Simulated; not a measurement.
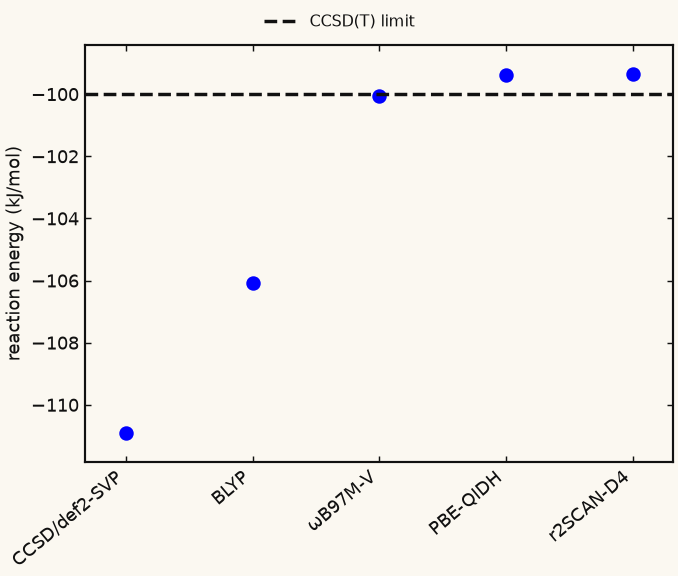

Electronic reaction energy of CH₆B₂S (BCBS) + Si₂NH₄Cl (Cl[SiH]1N[SiH2]1) → BSi₂NH₅Cl (BN1[SiH2][SiH]1Cl) + CH₅BS (CBS) (SMILES in brackets) at several levels (functionals in def2-TZVPP unless a basis is named), isolated molecules at PBE0-D4 triple-zeta geometries, minima by their frequencies, no zero-point or thermal terms. The line is frozen-core CCSD(T) at the basis limit (MP2 extrapolated from triple and quadruple zeta, plus CCSD(T) less MP2 in a smaller set). PBE-QIDH holds a correlation term that converges slowly with the basis, so part of the distance to the limit is basis error. No dispersion term is added to BLYP and PBE-QIDH. The distance of CCSD/def2-SVP to the limit includes basis error.

**What range do the values span, the line included?**

From −110.9 kJ/mol (CCSD/def2-SVP) to −99.3 kJ/mol (r2SCAN-D4).

**Give the values.**

```csv
level,kJ/mol,less CCSD(T) limit
CCSD/def2-SVP,−110.9,−10.9
BLYP,−106.1,−6.1
ωB97M-V,−100.1,−0.1
PBE-QIDH,−99.4,0.6
r2SCAN-D4,−99.3,0.7
CCSD(T) limit,−100.0,0.0
```

Caveats: one conformer of each flexible molecule.
